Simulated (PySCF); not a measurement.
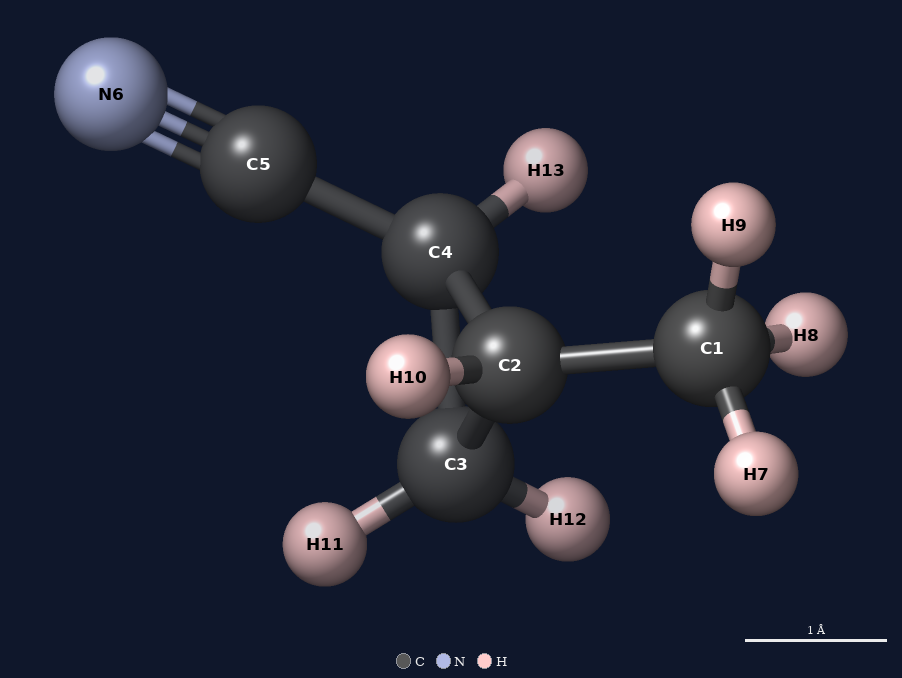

Atoms carry their numbers in the input. Computed geometry: PBE0-D3(BJ)/def2-SVP optimisation. No frequency run is at hand to confirm it as a minimum.

Which atoms are bonded, and how long are the bonds?

```json
{"bond": "C1–C2", "length (Å)": "1.503", "order": "single"}
{"bond": "C1–H7", "length (Å)": "1.101", "order": "single"}
{"bond": "C1–H8", "length (Å)": "1.101", "order": "single"}
{"bond": "C1–H9", "length (Å)": "1.101", "order": "single"}
{"bond": "C2–C3", "length (Å)": "1.491", "order": "single"}
{"bond": "C2–C4", "length (Å)": "1.515", "order": "single"}
{"bond": "C2–H10", "length (Å)": "1.095", "order": "single"}
{"bond": "C3–C4", "length (Å)": "1.513", "order": "single"}
{"bond": "C3–H11", "length (Å)": "1.092", "order": "single"}
{"bond": "C3–H12", "length (Å)": "1.093", "order": "single"}
{"bond": "C4–C5", "length (Å)": "1.437", "order": "single"}
{"bond": "C4–H13", "length (Å)": "1.095", "order": "single"}
{"bond": "C5–N6", "length (Å)": "1.159", "order": "triple"}
```

Cost: the PBE0-D3(BJ)/def2-SVP geometry optimisation behind this (13 atoms in its input) took 18 s of wall time on one thread (processor not recorded).
